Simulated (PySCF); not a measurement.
## C5H12Si: one change and its effect

System: C5H12Si, SMILES C=C[Si](C)(C)C.
Method of run 1: GIAO PBE0/aug-cc-pVDZ NMR shielding, non-relativistic, gas phase (PySCF 2.14.0).

The geometry comes from this level: PBE0-D3(BJ)/def2-SVP. Text and figures count atoms from 1; the logs count them from 0 in places.

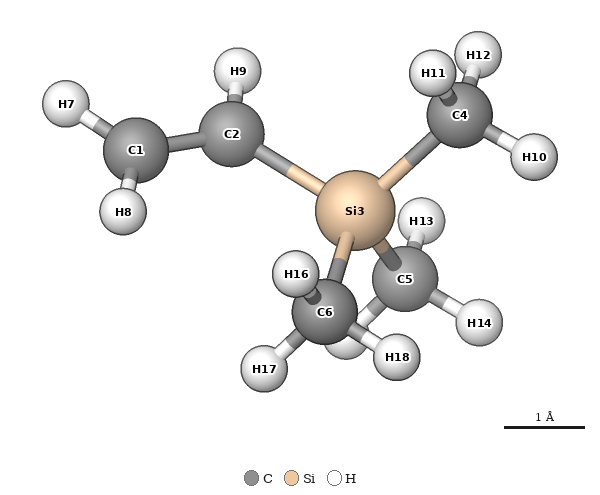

The structure (ball-and-stick view, seen at a tilt; atoms are numbered from 1 in the order of the input). Bond lengths as drawn: C–C 1.34 Å, C–H 1.10 Å and C–Si 1.88 Å.

### Input, run 1
```
{"job": {"kind": "nmr", "xc": "PBE0", "basis": "aug-cc-pVDZ", "pop": true}, "charge": 0, "multiplicity": 1}
C      2.490176    -0.484077     0.467520
C      1.417745     0.240027     0.808818
Si    -0.273369     0.107318     0.001254
C     -0.749918     1.788409    -0.702727
C     -1.534943    -0.397835     1.305597
C     -0.220907    -1.177638    -1.371499
H      3.458199    -0.373131     0.970134
H      2.453924    -1.228721    -0.336322
H      1.540878     0.964786     1.627169
H     -1.746589     1.752555    -1.171123
H     -0.026208     2.117189    -1.464921
H     -0.777630     2.554803     0.088196
H     -1.561964     0.328950     2.133078
H     -2.547583    -0.454562     0.874914
H     -1.289345    -1.383424     1.731084
H      0.507341    -0.905127    -2.151496
H      0.051164    -2.171026    -0.981346
H     -1.208473    -1.265868    -1.851631
```

The first line tells a small driver script what to run in PySCF; the rest is the geometry in Å.

Command:
```bash
OMP_NUM_THREADS=1 python <driver script> task.json out
```

Hardware: 1 CPU thread, shared host.

### Output (run 1)
```
coarse grid: 14496 points
cycle   1  E = -486.8130460541  dE =  2.079e-01  |g| = 5.438e-01  |ddm| = 1.051e+01
cycle   2  E = -486.7959055526  dE =  1.714e-02  |g| = 5.929e-01  |ddm| = 2.560e+00
cycle   3  E = -486.8923778059  dE = -9.647e-02  |g| = 5.513e-02  |ddm| = 1.252e+00
cycle   4  E = -486.8930047682  dE = -6.270e-04  |g| = 3.024e-02  |ddm| = 1.414e-01
cycle   5  E = -486.8932426630  dE = -2.379e-04  |g| = 5.192e-03  |ddm| = 6.218e-02
cycle   6  E = -486.8932505627  dE = -7.900e-06  |g| = 6.119e-04  |ddm| = 1.522e-02
final grid: 132432 points
cycle   7  E = -486.9052043547  dE = -2.891e-05  |g| = 8.548e-03  |ddm| = 2.024e-01
cycle   8  E = -486.9052008963  dE =  3.458e-06  |g| = 9.386e-03  |ddm| = 4.397e-02
cycle   9  E = -486.9052242467  dE = -2.335e-05  |g| = 2.933e-04  |ddm| = 2.050e-02
cycle  10  E = -486.9052242674  dE = -2.067e-08  |g| = 1.423e-04  |ddm| = 1.228e-03
cycle  11  E = -486.9052242729  dE = -5.504e-09  |g| = 3.956e-05  |ddm| = 4.235e-04
cycle  12  E = -486.9052242732  dE = -3.461e-10  |g| = 1.738e-05  |ddm| = 1.041e-04
converged SCF energy = -486.9052242732

GIAO shielding tensors (ppm)
atom      isotropic    diamagn.    paramagn.     s11        s22        s33       span
  0 C       63.910     209.213    -145.303    -51.792     67.213    176.309    228.101
  1 C       54.329     196.205    -141.876    -61.520     42.557    181.950    243.470
  2 Si     421.380     862.767    -441.388    413.064    414.942    436.133     23.068
  3 C      195.846     173.566      22.280    192.224    195.316    199.998      7.774
  4 C      195.739     173.673      22.065    191.958    195.330    199.928      7.970
  5 C      198.618     168.985      29.632    194.150    200.275    201.429      7.279
  6 H       25.004      33.355      -8.352     22.054     24.260     28.697      6.644
  7 H       25.294      28.272      -2.978     21.757     23.927     30.197      8.440
  8 H       24.766      31.953      -7.187     21.441     25.030     27.826      6.385
  9 H       31.363      22.138       9.224     27.595     28.897     37.596     10.001
 10 H       31.425      23.042       8.384     27.470     29.010     37.796     10.326
 11 H       31.262      23.074       8.187     27.357     28.689     37.740     10.383
 12 H       31.264      23.040       8.224     27.365     28.685     37.744     10.379
 13 H       31.362      22.164       9.198     27.610     28.882     37.593      9.983
 14 H       31.434      23.046       8.388     27.464     29.057     37.782     10.318
 15 H       31.214      23.417       7.797     27.683     28.192     37.767     10.083
 16 H       31.201      23.369       7.832     27.660     28.220     37.724     10.064
 17 H       31.378      23.801       7.578     27.565     29.047     37.523      9.959
```

The input of run 2 differs as follows (lines with − go, lines with + come):
```diff
-"basis": "aug-cc-pVDZ"
+"basis": "cc-pVDZ"
```

Predict how the results change.

The total energy of run 2 is 9.3 kcal/mol higher, which measures the change of settings and not a stability. The HOMO goes from −7.56 to −7.43 eV. The LUMO goes from −0.23 to 0.13 eV. Of all shieldings, the largest change is that of Si3, by +3.7 ppm. Diffuse functions give room to the loosely bound empty orbitals, which lowers the LUMO. The number of SCF iterations is the same. The basis functions go from 250 to 148.

### Output (run 2)
```
coarse grid: 14496 points
cycle   1  E = -486.8017798722  dE =  2.207e-01  |g| = 5.302e-01  |ddm| = 7.366e+00
cycle   2  E = -486.7910247222  dE =  1.076e-02  |g| = 5.643e-01  |ddm| = 2.040e+00
cycle   3  E = -486.8778053758  dE = -8.678e-02  |g| = 5.223e-02  |ddm| = 1.026e+00
cycle   4  E = -486.8783483406  dE = -5.430e-04  |g| = 2.915e-02  |ddm| = 1.152e-01
cycle   5  E = -486.8785706357  dE = -2.223e-04  |g| = 4.821e-03  |ddm| = 4.270e-02
cycle   6  E = -486.8785773057  dE = -6.670e-06  |g| = 5.093e-04  |ddm| = 1.065e-02
final grid: 132432 points
cycle   7  E = -486.8904258190  dE = -1.978e-05  |g| = 8.601e-03  |ddm| = 5.834e-02
cycle   8  E = -486.8904232852  dE =  2.534e-06  |g| = 9.249e-03  |ddm| = 3.184e-02
cycle   9  E = -486.8904459671  dE = -2.268e-05  |g| = 3.071e-04  |ddm| = 1.658e-02
cycle  10  E = -486.8904459901  dE = -2.297e-08  |g| = 1.346e-04  |ddm| = 7.890e-04
cycle  11  E = -486.8904459944  dE = -4.291e-09  |g| = 5.154e-05  |ddm| = 2.490e-04
cycle  12  E = -486.8904459950  dE = -6.526e-10  |g| = 1.604e-05  |ddm| = 9.342e-05
converged SCF energy = -486.8904459950

GIAO shielding tensors (ppm)
atom      isotropic    diamagn.    paramagn.     s11        s22        s33       span
  0 C       64.381     255.031    -190.650    -52.130     68.941    176.333    228.463
  1 C       57.148     253.494    -196.346    -56.832     46.273    182.004    238.837
  2 Si     425.097     889.285    -464.188    417.015    417.810    440.466     23.451
  3 C      197.097     246.410     -49.313    194.346    196.189    200.757      6.411
  4 C      196.989     246.418     -49.429    194.120    196.174    200.673      6.553
  5 C      200.121     247.129     -47.008    196.596    201.226    202.542      5.945
  6 H       25.134      28.424      -3.290     22.185     24.362     28.856      6.672
  7 H       25.352      33.816      -8.464     21.815     23.808     30.433      8.618
  8 H       24.913      31.330      -6.417     21.862     24.945     27.931      6.069
  9 H       31.276      30.219       1.057     27.466     28.744     37.617     10.150
 10 H       31.281      30.486       0.795     27.262     28.759     37.821     10.559
 11 H       31.162      30.284       0.878     27.195     28.545     37.745     10.550
 12 H       31.164      30.298       0.866     27.204     28.539     37.749     10.545
 13 H       31.276      30.232       1.044     27.482     28.732     37.613     10.132
 14 H       31.289      30.524       0.765     27.256     28.805     37.807     10.552
 15 H       31.094      31.489      -0.395     27.505     28.024     37.754     10.248
 16 H       31.083      31.527      -0.445     27.483     28.050     37.715     10.232
 17 H       31.301      30.692       0.609     27.430     28.912     37.560     10.130
```

### The two runs side by side

```csv
quantity,run 1,run 2
outcome,converged,converged
total energy (hartree),−486.905224,−486.890446
HOMO (eV),−7.56,−7.43
LUMO (eV),−0.23,0.13
dipole moment (D),0.18,0.21
shielding of C1 (ppm),63.9,64.4
shielding of C2 (ppm),54.3,57.1
shielding of Si3 (ppm),421.4,425.1
shielding of C4 (ppm),195.8,197.1
shielding of C5 (ppm),195.7,197.0
shielding of C6 (ppm),198.6,200.1
shielding of H9 (ppm),24.8,24.9
SCF iterations,12,12
basis functions,250,148
wall time (shared host),71 s,32 s
```
